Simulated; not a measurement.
# Band gap of SnSeS (1T monolayer) from density functionals to GW

Aim: the gap of SnSeS (1T monolayer) at several levels of theory on one structure, with the time that each takes.

Main program and level: unnamed code; density functionals, hybrids and G0W0, plane waves, PAW.

**1. Set-up**

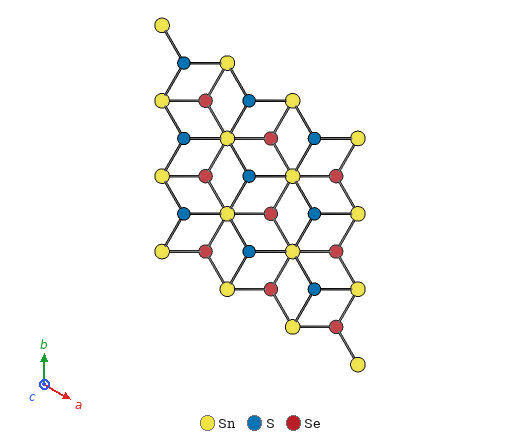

The starting structure, seen from above (tin yellow, sulfur blue, selenium red). 3×3×1 cells are drawn. Some periodic images of atoms are drawn too.

The cell holds 3 atoms: 1 Sn, 1 S and 1 Se. Cell: a = 3.697 Å, b = 3.697 Å, c = 29.300 Å, α = 90.0°, β = 90.0°, γ = 120.0°. Vacuum lies along c.

The structure was relaxed with PBEsol-D3(BJ). The runs that relaxed it are not among those shown. The Coulomb interaction is cut off across the vacuum.

**2. PBEsol on the 6×6×1 mesh**

Levels along a band path, at the cheap level, show where the edges lie and whether the meshes to come will hold them.

This step: DFT, PBEsol, plane waves, PAW; PAW set soft_1.

File input.yaml:

```yaml
crystal:
  lattice:
    - [3.6969607494, 0.0, 0.0]
    - [-1.8484803747, 3.2016619258, 0.0]
    - [0.0, 0.0, 29.3]
  atoms:
    - { symbol: Sn, position: [0.0, 0.0, 0.5026077212] }
    - { symbol: S, position: [0.3333333333, 0.6666666667, 0.5523909744] }
    - { symbol: Se, position: [0.6666666667, 0.3333333333, 0.4476090256] }
  periodic: [true, true, false]
kpoints:
  mp_grid: { grid: [6, 6, 1] }
  band_path:
    path:
      - [0, 0, 0]
      - [0.5, 0, 0]
      - [0.3333333333333, 0.3333333333333, 0]
      - [0, 0, 0]
    npoints: 10
hamiltonian:
  xc: pbesol
  pseudopotentials: { kind: paw, paw: { folder: soft_1 }, xc_functional: pbe }
scf:
  occupations: { method: fermi_dirac, width: 0.02 }
  n_extra_bands: 5
output:
  eigenvalues: true
  write_density: true
  write_potential: true
  elf: true
  volumetric_format: npy
```

The run is started by

```console
dft run input.yaml --threads 8 --pin off --max-ram 17510MiB --backend cpu --events-out ev --progress --plain --runs-dir out
```

Numbers of over 12 decimals in the logs are rounded to 6 here.

The log of the run:

```text
scf.n_extra_bands = 5 over 18 filled bands (N_el = 36.0): the run solves 23 bands
Engine: dft, aarch64-unknown-linux-gnu
Pseudopotentials: kind: paw
Pseudopotential: Sn, paw, valence charge 14, recommended cutoff 420 eV (normal), soft_1/Sn.paw
Pseudopotential: S, paw, valence charge 6, recommended cutoff 420 eV (normal), soft_1/S.paw
Pseudopotential: Se, paw, valence charge 16, recommended cutoff 420 eV (normal), soft_1/Se.paw
Functional definition: PBEsol
  exchange = pbesol_x
  correlation = pbesol_c
Crystal: 3 atoms, lattice volume = 346.807 Å³
Basis set: ecut = 420 eV, 6829 PW (Γ)
Bands: 23, of which v1, the nominal top of the filled ones, is band 18 counted from 1 (17 counted from 0)
Symmetry: 6 space group operations
Space group: P3m1 (ITA 156), of the structure as read, at distance tolerance 7.0e-5 Å
k-points: 7 of 36 (time reversal used)
Non-local potential: Sn, projectors of the file, l = 0: 2, l = 1: 2, l = 2: 2, l = 3: 1
Non-local potential: S, projectors of the file, l = 0: 2, l = 1: 2, l = 2: 1
Non-local potential: Se, projectors of the file, l = 0: 2, l = 1: 2, l = 2: 3, l = 3: 1
PAW form: soft (Blöchl's): semilocal exchange-correlation on the pseudo side does not see the compensation charge
PAW frozen core: Sn, regenerated for the run's functional, and the local potential with it (the file was generated under x = pbe(κ = 0.804, μ = 0.219515), c = pbe(β = 0.066725))
PAW frozen core: S, regenerated for the run's functional, and the local potential with it (the file was generated under x = pbe(κ = 0.804, μ = 0.219515), c = pbe(β = 0.066725))
PAW frozen core: Se, regenerated for the run's functional, and the local potential with it (the file was generated under x = pbe(κ = 0.804, μ = 0.219515), c = pbe(β = 0.066725))
PAW one-centre angular grid: Sn, 590 points (default); XC on 64 Gauss nodes
PAW one-centre angular grid: S, 110 points (default); XC on 64 Gauss nodes
PAW one-centre angular grid: Se, 590 points (default); XC on 64 Gauss nodes
Initial density: superposition of atomic densities (neutral atoms: chi_scale 0, normalization atom)
Initial wavefunctions: pseudopotential atomic-orbital guess
Functional: x = pbesol(κ = 0.804, μ = 0.123457), c = pbesol(β = 0.046)
SCF iter   1: F=—  HF=-12260.394046 eV  |F-HF|=—  |Δ(HF+E_count)|=         —  Δρ=1.57e-2  dr2=1.29e0  ethr=3.10e-3  ⟨swp⟩=17.4  Hψ=1447  notcnv=0
preconditioner: auto → none  [insulator: Δε(μ)=1.172 eV  Ē_g=15.852 eV  σ=0.020 eV  W_gap=1.00  n_scr=16 (ndim 8)  ℏωp=10.2 eV  f_vac=0.762  D(μ)=0.00/eV (n_scr^D=0)  ε∞_Penn≈1.4]
SCF iter   2: F=—  HF=-12260.118383 eV  |F-HF|=—  |Δ(HF+E_count)|=   2.76e-1  Δρ=8.18e-3  dr2=7.13e-1  ethr=3.10e-3  ⟨swp⟩=5.0  Hψ=431  notcnv=0  defer=7
SCF iter   3: F=—  HF=-12260.197619 eV  |F-HF|=—  |Δ(HF+E_count)|=   7.92e-2  Δρ=7.12e-3  dr2=1.74e0  ethr=1.98e-3  ⟨swp⟩=5.3  Hψ=317  notcnv=0  defer=7  recentre
SCF iter   4: F=—  HF=-12260.029787 eV  |F-HF|=—  |Δ(HF+E_count)|=   1.68e-1  Δρ=4.21e-3  dr2=1.88e-1  ethr=1.98e-3  ⟨swp⟩=4.4  Hψ=294  notcnv=0  defer=6
SCF iter   5: F=—  HF=-12260.008779 eV  |F-HF|=—  |Δ(HF+E_count)|=   2.10e-2  Δρ=1.78e-3  dr2=7.60e-3  ethr=5.22e-4  ⟨swp⟩=3.3  Hψ=261  notcnv=0  defer=6
SCF iter   6: F=—  HF=-12260.008030 eV  |F-HF|=—  |Δ(HF+E_count)|=   7.50e-4  Δρ=2.31e-4  dr2=2.30e-4  ethr=2.11e-5  ⟨swp⟩=3.4  Hψ=328  notcnv=0  defer=6
SCF iter   7: F=—  HF=-12260.008022 eV  |F-HF|=—  |Δ(HF+E_count)|=   7.90e-6  Δρ=8.21e-5  dr2=1.06e-5  ethr=6.39e-7  ⟨swp⟩=3.0  Hψ=288  notcnv=0  defer=6
SCF iter   8: F=—  HF=-12260.008007 eV  |F-HF|=—  |Δ(HF+E_count)|=   1.50e-5  Δρ=1.99e-5  dr2=2.43e-6  ethr=2.94e-8  ⟨swp⟩=3.3  Hψ=347  notcnv=0  defer=6
SCF iter   9: F=-12260.008006 eV  HF=-12260.008006 eV  |F-HF|=5.17e-9  |Δ(HF+E_count)|=   4.58e-7  Δρ=4.95e-6  dr2=5.33e-8  ethr=2.78e-10  ⟨swp⟩=13.4  Hψ=941  notcnv=0
SCF 1 converged in 9 iterations: F = -12260.008006 eV  dr2 = 5.33e-8
[...]
NSCF: frozen V_eff on 31 k-points
WARN: The output density's exchange-correlation potential varies sharply where the density is thin. Do not read a vacuum level from v_tot or v_xc, or from such a field of the output density. On a cell that repeats whose density bears no net charge and no dipole along the vacuum's axis use v_es (v_loc + v_h of the components); under efield.dipole_correction with no amplitude use v_es + v_field, which holds any externa [...]
SCF converged after 9 iterations
Free energy (F): -12260.008006 eV
Harris-Foulkes:  -12260.008006 eV  (|F-HF|=5.17e-9)
Internal energy: -12260.008006 eV  (E = F + TS)
E sigma→0 (E₀):  -12260.008006 eV
Fermi energy:    -5.645603 eV
--- Per-component energies (eV) ---
  E_band       = -980.390283
  E_kinetic    = 385.380309
  E_local      = -62340.012837  (includes V_loc(G=0)·N_el)
  E_nonlocal   = -170.927191
  E_hartree    = 30961.707637
  E_xc         = -296.535638
  E_vxc        = -252.460637  (∫ρ·V_xc dr)
  E_paw        = -6976.797226  (= ΣΔE_a)
  E_vpaw       = -525.779657  (= ΣTr[D̂ρ^β])
  E_aug_tail   = -0.000085  (compensation charges beyond the density's cutoff)
  E_ewald      = 26175.821784
  E_core_change = 1.355241  (= ΣΔE_core)
  E_smearing   = -0.000000  (= −TS)
  E_closure    = -0.000000  (closes the sum)
  Σ components = -12260.008006   (vs F -12260.008006, Δ=0.00e0)
--- Band table (eV; the first three rows and the last of 7) ---
  k-point 0: bands = [... 14 lower, -7.0471, -7.0471, -6.0781, -6.0781, -4.2634, -2.8130, -1.2580, -1.2580, ... 1 higher]
  k-point 1: bands = [... 14 lower, -7.5830, -7.4886, -7.2647, -6.1714, -3.6610, -2.0459, -0.9646 (-0.9646°), -0.6677, ... 1 higher]
  k-point 2: bands = [... 14 lower, -8.6083, -8.3516, -7.0431, -6.4390, -4.6533, -1.8075, -0.6120, -0.1124, ... 1 higher]
  k-point 6: bands = [... 14 lower, -9.9828, -9.7087, -7.2467, -7.0839, -4.0979, -0.7551, -0.6508, 0.7298, ... 1 higher]
  ° read free of the cell's end (the report's vacuum.weakly_bound_levels)
```

Run time: 3.1 s. Hardware: 8 threads of Arm Neoverse V1, shared host; peak memory 0.72 GiB; 22 s of CPU time.

Numbers from this step:

* filled bands: 18
* gap: 0.8725 eV
* valence top at: Γ
* conduction bottom at: M
* least direct gap: 1.368 eV
* cell height: 29.30 Å
* thickness between outer atoms: 3.070 Å
* ionisation potential (top face): 6.234 eV
* electron affinity (top face): 5.361 eV

The gap is indirect, with the least direct gap 0.50 eV higher.

**3. PBEsol+SOC on the 6×6×1 mesh**

Spin-orbit coupling can split or shift the edges; a non-collinear run measures by how much.

This step: DFT, PBEsol with spin-orbit coupling, plane waves, PAW; PAW set soft_1.

File input.yaml:

```yaml
crystal:
  lattice:
    - [3.6969607494, 0.0, 0.0]
    - [-1.8484803747, 3.2016619258, 0.0]
    - [0.0, 0.0, 29.3]
  atoms:
    - { symbol: Sn, position: [0.0, 0.0, 0.5026077212] }
    - { symbol: S, position: [0.3333333333, 0.6666666667, 0.5523909744] }
    - { symbol: Se, position: [0.6666666667, 0.3333333333, 0.4476090256] }
  periodic: [true, true, false]
kpoints:
  mp_grid: { grid: [6, 6, 1] }
  band_path:
    path: [[0.0, 0.0, 0.0], [0.5, 0.0, 0.0], [0.3333333333, 0.3333333333, 0.0]]
    npoints: 1
hamiltonian:
  xc: pbesol
  pseudopotentials: { kind: paw_fr, paw: { folder: soft_1 }, xc_functional: pbe }
scf:
  occupations: { method: fermi_dirac, width: 0.02 }
  n_extra_bands: 10
magnetization:
  noncollinear: true
  spin_orbit: true
output:
  eigenvalues: true
```

The log of the run:

```text
[...]
non-collinear run that drives no moment, with spin-orbit: no starting moment large enough to seed its density (crystal.atoms[].spin), no starting occupations that ask for one, no magnetisation constraint and no magnetic field, so the semilocal B_xc is pinned to zero
Crystal: 3 atoms, lattice volume = 346.807 Å³
Basis set: ecut = 420 eV, 6829 PW (Γ)
Bands: 46, of which v1, the nominal top of the filled ones, is band 36 counted from 1 (35 counted from 0)
Symmetry: 6 space group operations + 6 with time reversal
[...]
k-points: 7 of 36 (time reversal used)
Projection manifold: j_resolved (fully-relativistic pseudo-atomic orbitals)
[...]
Magnetization: |M| = 0.0000 μB,  M = (+0.0000, +0.0000, +0.0000) μB
Absolute magnetization: 0.0000 μB (∫|m|)
  site 0: m = (+0.0000, +0.0000, +0.0000) μB, |m| = 0.0000 μB  (R = 1.07 Å)
  site 1: m = (+0.0000, +0.0000, +0.0000) μB, |m| = 0.0000 μB  (R = 1.07 Å)
  site 2: m = (+0.0000, +0.0000, +0.0000) μB, |m| = 0.0000 μB  (R = 1.10 Å)
Free energy (F): -12262.259854 eV
[...]
Internal energy: -12262.259854 eV  (E = F + TS)
E sigma→0 (E₀):  -12262.259854 eV
Fermi energy:    -5.575406 eV
[...]
--- Band table (eV; the first three rows and the last of 7) ---
  k-point 0: bands = [... 32 lower, -6.2147, -6.2147, -5.9331, -5.9331, -4.2519, -4.2519, -2.8524, -2.8524, ... 6 higher]
  k-point 1: bands = [... 32 lower, -7.2731, -7.2189, -6.1647, -6.1582, -3.6800, -3.6358, -2.1198, -2.0453, ... 6 higher]
  k-point 2: bands = [... 32 lower, -7.0529, -7.0494, -6.4293, -6.4273, -4.6640, -4.6312, -1.8451, -1.8060, ... 6 higher]
  k-point 6: bands = [... 32 lower, -7.3064, -7.2035, -7.0835, -7.0639, -4.1280, -4.0569, -0.8596, -0.7541, ... 6 higher]
  ° read free of the cell's end (the report's vacuum.weakly_bound_levels)
[key lines of the parts left out:]
SCF converged after 9 iterations
```

The job ended after 8.4 s (8 threads; peak memory 1.8 GiB; 61 s of CPU time).

Numbers from this step:

| Property | Result |
| --- | --- |
| gap | 0.7374 eV |
| valence top at | Γ |
| conduction bottom at | M |
| least direct gap | 1.364 eV |
| cell height | 29.30 Å |
| thickness between outer atoms | 3.070 Å |
| ionisation potential (top face) | 6.092 eV |
| electron affinity (top face) | 5.354 eV |

The gap stands −0.14 eV against PBEsol.

**4. HSE06 on the 6×6×1 mesh**

HSE06 mixes in a quarter of exact exchange at short range. Exchange couples all pairs of k points, which makes a full band path dear, so levels are read on the mesh and at chosen points.

This step: DFT, HSE06, plane waves, PAW; PAW set soft_1.

input.yaml, the sections that differ from step 3:

```yaml
hamiltonian:
  xc: hse06
  pseudopotentials: { kind: paw, paw: { folder: soft_1 } }
scf:
  occupations: { method: fixed }
  n_extra_bands: 5
# crystal, kpoints, output: as in step 3
# magnetization: removed
```

The log of the run:

```text
[...]
davidson cushion auto → on  (no smearing: the cushion is to keep the highest requested band from converging to the state above it; pin scf.eigensolver.cushion to override)
Crystal: 3 atoms, lattice volume = 346.807 Å³
Basis set: ecut = 420 eV, 6829 PW (Γ)
Bands: 23, of which v1, the nominal top of the filled ones, is band 18 counted from 1 (17 counted from 0)
[... 1 set-up line as in the run before ...]
[...]
k-points: 7 of 36 (time reversal used)
[...]
k-point 0: bands = [... 14 lower, -7.7053, -7.7053, -6.6125, -6.6125, -3.9111, -2.3716, -0.7535, -0.7535, ... 1 higher]
  k-point 1: bands = [... 14 lower, -8.2747, -8.1454, -7.9158, -6.7154, -3.3021, -1.6146, -0.5187, -0.1121, ... 1 higher]
  k-point 2: bands = [... 14 lower, -9.3826, -9.1036, -7.7143, -7.0096, -4.3643, -1.3520, -0.1990, 0.4864, ... 1 higher]
  k-point 6: bands = [... 14 lower, -10.8738, -10.5569, -7.9293, -7.7144, -3.7693, -0.2754, -0.1333, 1.3828, ... 1 higher]
  the weakly bound empty levels are not read free of the cell's end (exact_exchange)
[key lines of the parts left out:]
Free energy (F): -12402.623617 eV
Fermi energy:    -6.612472 eV
```

Run time: 39 s. Hardware: 8 threads; peak memory 5 GiB.

Numbers from this step:

| Item | Value |
| --- | --- |
| gap | 1.649 eV |
| valence top at | Γ |
| conduction bottom at | M |
| least direct gap | 2.195 eV |
| ionisation potential (top face) | 6.776 eV |
| electron affinity (top face) | 5.128 eV |

The gap stands +0.78 eV against PBEsol.

**5. G0W0@PBEsol, 6×6×1 mesh, 511 empty bands, screening to 75 eV, PAW set soft_1 files**

Now the one-shot GW correction: screening in the RPA, then the self-energy of the levels asked for. This step takes PAW set soft_1 files.

This step: G0W0 on PBEsol, plane waves, PAW; PAW set soft_1.

File input.yaml:

```yaml
crystal:
  lattice:
    - [3.6969607494, 0.0, 0.0]
    - [-1.8484803747, 3.2016619258, 0.0]
    - [0.0, 0.0, 29.3]
  atoms:
    - { symbol: Sn, position: [0.0, 0.0, 0.5026077212] }
    - { symbol: S, position: [0.3333333333, 0.6666666667, 0.5523909744] }
    - { symbol: Se, position: [0.6666666667, 0.3333333333, 0.4476090256] }
  periodic: [true, true, false]
kpoints:
  mp_grid: { grid: [6, 6, 1] }
hamiltonian:
  xc: pbesol
  pseudopotentials: { kind: paw, paw: { folder: soft_1 }, xc_functional: pbe }
scf:
  occupations: { method: fixed }
  convergence: { dr2_threshold: 1.0e-10 }
gw:
  n_empty_bands: 511
  ecut_chi: 75.0
  qp_bands: [v2, c2]
  qp_kpoints: band_edges
  screening: { model: contour_deformation }
```

The log of the run:

```text
[...]
Crystal: 3 atoms, lattice volume = 346.807 Å³
Basis set: ecut = 420 eV, 6829 PW (Γ)
Bands: 22, of which v1, the nominal top of the filled ones, is band 18 counted from 1 (17 counted from 0)
[... 1 set-up line as in the run before ...]
[...]
k-points: 7 of 36 (time reversal used)
[...]
1    20     -2.0458    -7.8837    -3.7617   -12.3088  0.7698    -1.3697    -1.3823  root
[...]
6    17     -7.2466   -17.3655     2.2604   -14.5318  0.6965    -7.8336    -7.8199  root
     6    18     -7.0838   -17.2334     1.9904   -14.6667  0.7098    -7.6737    -7.6601  root
     6    19     -4.0978   -11.0314    -3.2207   -14.9762  0.7381    -3.3548    -3.3737  root
     6    20     -0.7550    -7.8769    -4.0416   -12.5893  0.7517    -0.0657    -0.0843  root
[key lines of the parts left out:]
SCF converged after 12 iterations
Free energy (F): -12260.008006 eV
Fermi energy:    -6.078010 eV
```

Run time: 4.4 min. Hardware: 8 threads; peak memory 8.6 GiB.

Numbers from this step:

```
bands summed                                 : 529
plane waves in the screening matrix          : 539
G0W0 gap on the mesh                         : 1.995 eV
k of the valence top                         : 0, 0, 0
k of the conduction bottom                   : 0, -0.5, 0
starting gap on the mesh                     : 0.8725 eV
least direct G0W0 gap on the computed points : 2.523 eV
```

The gap on the mesh goes from 0.87 eV to 2.00 eV, a correction of +1.12 eV. Between the two edge states, bare exchange in place of the xc potential would open the gap by 5.48 eV, and correlation takes back 4.36 eV.

**6. Gap and cost by level**

Times are wall times on 8 threads of Arm Neoverse V1, shared host, good to a factor of about two. G0W0 rows are gaps on the mesh, lowered by the amount that the mesh misses the start's edges, a rough step that assumes the same correction there, and left as they are where G0W0 moved an edge. Each GW time includes its own self-consistent start, and the row with a band path holds that path's cost.

```
      level   mesh  empty bands, cutoff  gap (eV)  least direct gap (eV)     time
     PBEsol  6×6×1                    -      0.87                   1.37    3.1 s
 PBEsol+SOC  6×6×1                    -      0.74                   1.36    8.4 s
      HSE06  6×6×1                    -      1.65                   2.19     39 s
G0W0@PBEsol  6×6×1           511, 75 eV      2.00                      -  4.4 min
```

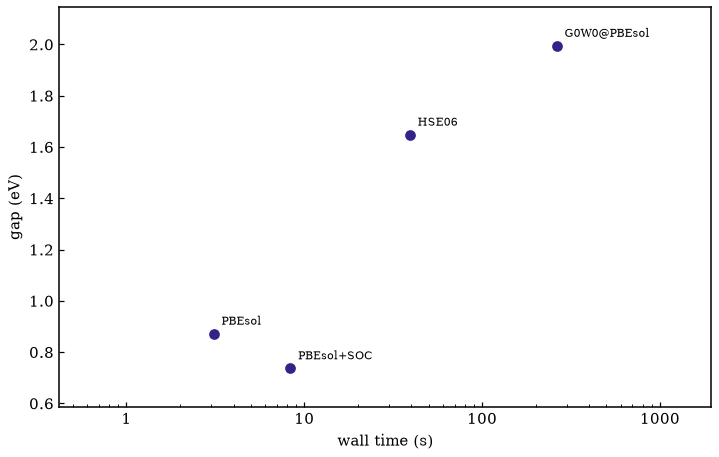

Gap against wall time for each level.

**7. What came out**

```
PBEsol           : 0.87 eV
PBEsol+SOC       : 0.74 eV
HSE06            : 1.65 eV
G0W0@PBEsol      : 2.00 eV (529 bands)
how G0W0 is read : gap on the mesh, lowered by the amount that the mesh misses the start's edges, a rough step that assumes the same correction there
known limits     : not at the basis limit; coarse mesh for a sheet; no spin-orbit coupling
```

What this shows: No functional comes within 0.25 eV of G0W0@PBEsol. Of the functionals, HSE06 lies nearest G0W0@PBEsol (−0.35 eV), at 0.15 times its time. Spin-orbit coupling changes the PBEsol gap by −0.14 eV; only rows marked SOC hold it. Bands and cutoff are finite, so the gap is not at the basis limit. The miss can reach some tenths of an eV and take either sign; the mesh is an error of its own. The mesh in the plane is coarse for a sheet; gap and any exciton binding can still move on denser ones.

[Paths, hosts, dates, memory and timing lines, banners, echoed tables and standing remarks are left out of the program output.]

[Logs are printed without paths, hosts, clocks, repeated set-up lines and the standing remarks that a program may print on its own settings, such as how far it seeks lower states.]

[Runs of the session that timed out or met a known fault of the program may be left out.]

[Cells called generated may have been cut or substituted from an entry of the Crystallography Open Database or the Materials Project.]

[Hosts, paths, dates, database ids (printed as entryN), source tags and the programs' standing remarks are cut or masked in the printed files.]
